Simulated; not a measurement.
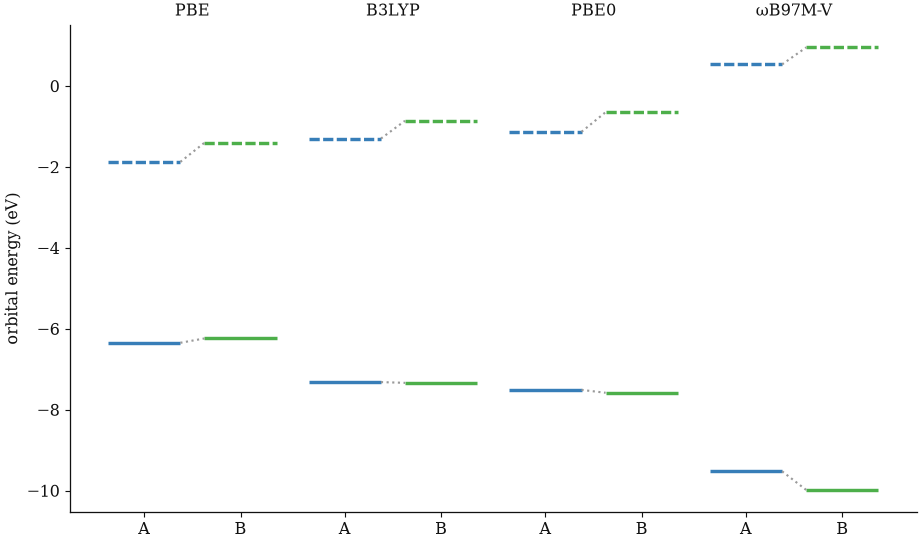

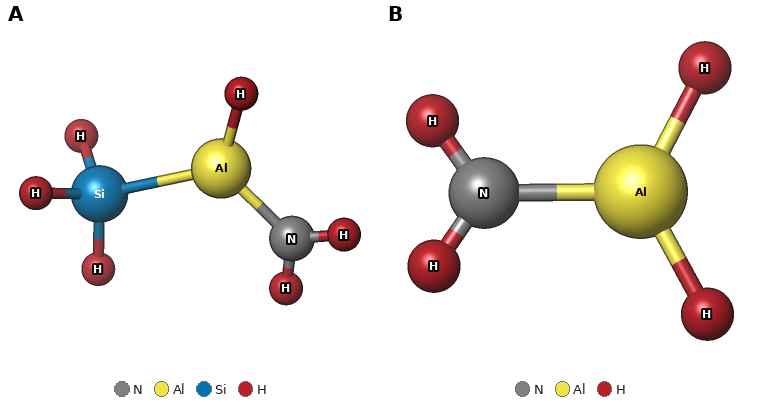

One change: A, AlSiNH₆ (SMILES [NH2][AlH][SiH3]), becomes B, AlNH₄ (SMILES [NH2][AlH2]). SiH₃ on Al is replaced by H. HOMO (solid) and LUMO (dashed) computed in def2-TZVPP at PBE0-D4/def2-TZVP geometries, both minima by their frequencies, gas phase. Empty levels above zero depend strongly on the basis.

> What does the change do to HOMO and LUMO?

PBE: the HOMO rises by 0.11 eV, the LUMO rises by 0.47 eV, and the separation goes from 4.47 to 4.84 eV. B3LYP: the HOMO falls by 0.02 eV, the LUMO rises by 0.44 eV, and the separation goes from 6.02 to 6.48 eV. PBE0: the HOMO falls by 0.07 eV, the LUMO rises by 0.49 eV, and the separation goes from 6.38 to 6.93 eV. ωB97M-V: the HOMO falls by 0.46 eV, the LUMO rises by 0.42 eV, and the separation goes from 10.06 to 10.94 eV.

> Do the functionals agree on the effect?

Not on every direction; the HOMO shift lies between −0.46 and 0.11 eV and the LUMO shift between 0.42 and 0.49 eV, while the separations themselves differ by up to 6.1 eV between functionals.
